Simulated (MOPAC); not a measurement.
# PM6-DH+ run of C5H4O2 (Pyranone)

Aim: the vertical ionisation energy of C5H4O2 (Pyranone) at PM6-DH+, from 2 runs. 

The results are computed with MOPAC 23.2.5.

6 further runs of the same task are left out: 6 set aside as unsound or not needed.

## 1. The molecule

C5H4O2 has 11 atoms, charge 0, and is taken as a singlet. As SMILES, `O=c1ccocc1`. Geometry: optimised at PM6-DH+.

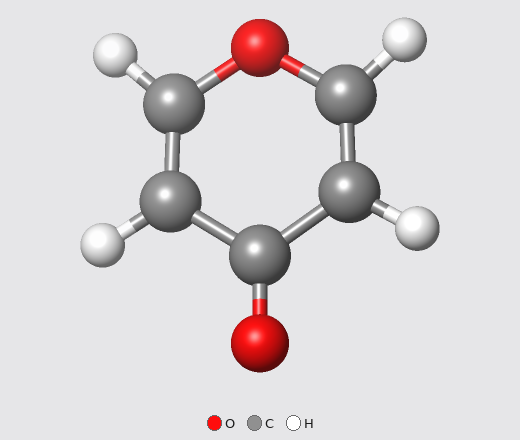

The structure, seen from a chosen angle (oxygen red, carbon grey, hydrogen white).

## 2. The harmonic vibrations at PM6-DH+

mol.mop reads:

```
PM6-DH+ FORCE SINGLET THERMO(298,398,100) THREADS=1 AUX(PRECISION=6)

O=c1ccocc1
O      0.368367 +1    -2.404450 +1    -0.426588 +1
C      0.190719 +1    -1.223585 +1    -0.217618 +1
C     -0.414742 +1    -0.699270 +1     1.026617 +1
C     -0.590666 +1     0.616351 +1     1.213678 +1
O     -0.227741 +1     1.573279 +1     0.277968 +1
C      0.342735 +1     1.131612 +1    -0.906223 +1
C      0.557210 +1    -0.162558 +1    -1.181717 +1
H     -0.703802 +1    -1.443303 +1     1.769263 +1
H     -1.016568 +1     1.143408 +1     2.063500 +1
H      0.556487 +1     2.011375 +1    -1.507601 +1
H      1.006093 +1    -0.498651 +1    -2.116701 +1
```

On the command line:

```console
$ mopac mol.mop
```

mol.out, cut to the lines that bear on the results:

```text
MOPAC v23.2.5
PM6-DH+ CALCULATION RESULTS
[...]
           Empirical Formula: C5 H4 O2  =    11 atoms
      MOLECULAR POINT GROUP   :   C2v
[...]
 DIPOLE           X         Y         Z       TOTAL
 POINT-CHG.     4.056     0.000    -0.003     4.056
 HYBRID         0.246    -0.000     0.001     0.246
 SUM            4.302     0.000    -0.003     4.302
          GRADIENT NORM =   0.11154
[...]
          ZERO POINT ENERGY      47.146 KCAL/MOL
[...]
 FREQUENCY           127.16         C  6 -- C  7         +15.8% (167.6%)      0.0%
[...]
 FREQUENCY           349.35         C  6 -- C  7         +24.1% (103.1%)      0.0%
[...]
 FREQUENCY          2731.26         C  4 -- H  9         +46.8% ( 69.3%)    100.0%
[...]
 FREQUENCY          2732.04         C  6 -- H 10         +43.8% ( 67.1%)    100.0%
[...]
 FREQUENCY          2752.59         C  7 -- H 11         +47.0% ( 69.3%)    100.0%
[...]
 FREQUENCY          2758.06         C  3 -- H  8         +43.9% ( 67.0%)    100.0%
[...]
   TEMP. (K)   PARTITION FUNCTION   H.O.F.    ENTHALPY  HEAT CAPACITY ENTROPY
                                   KCAL/MOL   CAL/MOLE    CAL/K/MOL  CAL/K/MOL
 298.00  VIB.     0.4840D+01                  1648.8013    14.3108     8.6667
         ROT.     0.8112D+05                   888.2803     2.9808    25.4434
         INT.     0.3926D+06                  2537.0816    17.2916    34.1102
         TRA.     0.9106D+27                  1480.4672     4.9680    39.5967
         TOT.                      -46.431    4017.5487    22.2596    73.7069
 298.00  VIB.     0.4840D+01                  1648.8013    14.3108     8.6667
         ROT.     0.8112D+05                   888.2803     2.9808    25.4434
[...]
           FORCE CONSTANT IN CARTESIAN COORDINATES (Millidynes/A)
    ATOM   CHEMICAL       X               Y               Z
   NUMBER   SYMBOL  FORCE CONSTANT  FORCE CONSTANT  FORCE CONSTANT
      1       O       13.270693        1.069571        0.368414
      2       C       15.312548        7.558889        2.734992
      3       C       13.429649        7.827216        1.977545
      4       C       13.352125        7.400660        1.987073
      5       O        5.623892        7.781858        0.756703
      6       C       13.352055        7.400729        1.987073
      7       C       13.429682        7.827183        1.977545
      8       H        1.681901        3.333406        0.349249
      9       H        2.218416        2.751756        0.345832
     10       H        2.218106        2.752066        0.345832
[...]
 * JOB ENDED NORMALLY *
[...]
```

Run time: 0.1 s. Hardware: 1 thread of Intel Xeon 6975P-C (Granite Rapids), shared host.

## 3. The doublet cation: the energy at PM6-DH+

input.mop reads:

```
PM6-DH+ UHF 1SCF DISP CHARGE=1 DOUBLET AUX(PRECISION=9) THREADS=1


O      0.368367 1    -2.404450 1    -0.426588 1
C      0.190719 1    -1.223585 1    -0.217618 1
C     -0.414742 1    -0.699270 1     1.026617 1
C     -0.590666 1     0.616351 1     1.213678 1
O     -0.227741 1     1.573279 1     0.277968 1
C      0.342735 1     1.131612 1    -0.906223 1
C      0.557210 1    -0.162558 1    -1.181717 1
H     -0.703802 1    -1.443303 1     1.769263 1
H     -1.016568 1     1.143408 1     2.063500 1
H      0.556487 1     2.011375 1    -1.507601 1
H      1.006093 1    -0.498651 1    -2.116701 1
```

On the command line:

```console
$ mopac input.mop
```

input.out, cut to the lines that bear on the results:

```text
MOPAC v23.2.5
PM6-DH+ CALCULATION RESULTS
[...]
           Empirical Formula: C5 H4 O2  =    11 atoms
      MOLECULAR POINT GROUP   :   C2v
[...]
     SCF FIELD WAS ACHIEVED
[...]
                              SUM =        178.11799 KCAL/MOL = FINAL HEAT OF FORMATION
          TOTAL ENERGY            =      -1238.75022 EV
          ELECTRONIC ENERGY       =      -4551.82280 EV
          CORE-CORE REPULSION     =       3313.07258 EV
          COSMO AREA              =        122.57 SQUARE ANGSTROMS
          COSMO VOLUME            =        111.34 CUBIC ANGSTROMS
          IONIZATION POTENTIAL    =         15.473704 EV
          ALPHA SOMO LUMO (EV)    =        -16.045 -6.310
          BETA  SOMO LUMO (EV)    =        -15.474 -9.240
          NO. OF ALPHA ELECTRONS  =         18
          NO. OF BETA  ELECTRONS  =         17
          MOLECULAR WEIGHT        =         96.0854         POINT GROUP:  C2v
[...]
              NET ATOMIC CHARGES AND DIPOLE CONTRIBUTIONS
  ATOM NO.   TYPE          CHARGE      No. of ELECS.   s-Pop       p-Pop
    1          O          -0.187811        6.1878     1.86778     4.32003
    2          C           0.431621        3.5684     1.08321     2.48517
    3          C          -0.219528        4.2195     1.16202     3.05751
    4          C           0.100741        3.8993     1.14896     2.75030
    5          O           0.032463        5.9675     1.85433     4.11321
    6          C           0.100772        3.8992     1.14895     2.75028
    7          C          -0.219523        4.2195     1.16204     3.05748
    8          H           0.246284        0.7537     0.75372
    9          H           0.234361        0.7656     0.76564
   10          H           0.234339        0.7657     0.76566
   11          H           0.246279        0.7537     0.75372
 DIPOLE           X         Y         Z       TOTAL
 POINT-CHG.    -0.559     3.692     0.652     3.791
 HYBRID        -0.029     0.200     0.036     0.205
 SUM           -0.588     3.893     0.687     3.996
[...]
                    (S**2)  =    0.930561
[...]
 * JOB ENDED NORMALLY *
[...]
```

Run time: 0.04 s. Hardware: 1 thread of Intel Xeon 6975P-C (Granite Rapids), shared host.

## 4. Results

Level: PM6-DH+.

| quantity | value |
| --- | --- |
| run 2, PM6-DH+: heat of formation | -46.4 kcal/mol |
| run 2, PM6-DH+: lowest harmonic wavenumber | 127 cm⁻¹ |
| run 2, PM6-DH+: highest harmonic wavenumber | 2758 cm⁻¹ |
| run 2, PM6-DH+: zero-point energy | 197.3 kJ/mol |
| doublet cation: total energy | -45.52323 Eh |
| doublet cation: HOMO energy (over α and β) | -15.47 eV |
| doublet cation: LUMO energy (over α and β) | -9.24 eV |
| doublet cation: dispersion energy | -3.02 kJ/mol |
| doublet cation: heat of formation | 178.1 kcal/mol |
| doublet cation: ⟨S²⟩ | 0.931 |
| vertical ionisation energy (to the doublet cation) | 9.737 eV |

What this shows: Removing an electron at fixed nuclei costs 9.74 eV (225 kcal/mol). All 27 modes (run 2, PM6-DH+) are real, so the shape is a minimum at this level. ⟨S²⟩ (doublet cation) is 0.93 where a pure doublet has 0.75: the reference is spin-contaminated.
